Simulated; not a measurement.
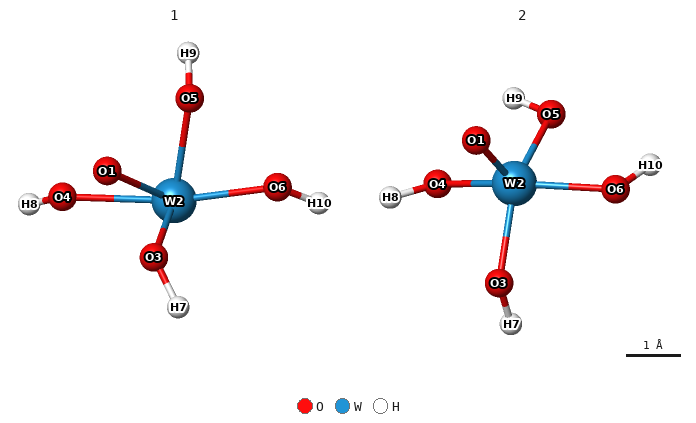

Two geometries of WH4O5 (coarse preliminary run), drawn at one scale. One is the start of a relaxation, the other its converged end. The picture is a ball-and-stick view, seen at a tilt.

Level of theory: RKS PBE-D4/def2-SVP. Set-up: force threshold 0.03 eV/Å; at most 200 steps.

Which of the two is the end point?

Answer. Structure 2 is the relaxed one. The start comes from a force field. The largest move after the best rigid fit is that of H9, 1.42 Å. Largest moves by element: H 1.42 Å, W 1.15 Å, O 1.08 Å. Among the contacts that change: O1–W2 2.206 → 1.716 Å, W2–O3 2.365 → 1.909 Å, W2–O6 2.070 → 1.914 Å, W2–O5 2.083 → 1.949 Å. Bond angles that change, for instance: O1–W2–O3 47.7° → 103.2°, O3–W2–O5 94.8° → 145.7°, O1–W2–O5 62.9° → 111.0°. Over 35 accepted moves (40 points after the start) the energy falls by 14.030 eV. Largest force component: 11 eV/Å at the start, 0.01 eV/Å at the end. The line search rejected the trial steps at points 14, 18, 24, 29, 36 of the run, counted from 0. The forces were under the threshold at step 22 (counted from 0), but the run went on from there.

Timing: the run behind this (10 atoms in its input) took 84 s of wall time on 4 threads of Arm Neoverse V1. Command: `dft run in.yaml --threads 4 --pin off --events-out ev --progress --plain --max-ram 11315MiB`. The host was shared, and the program was a development build.
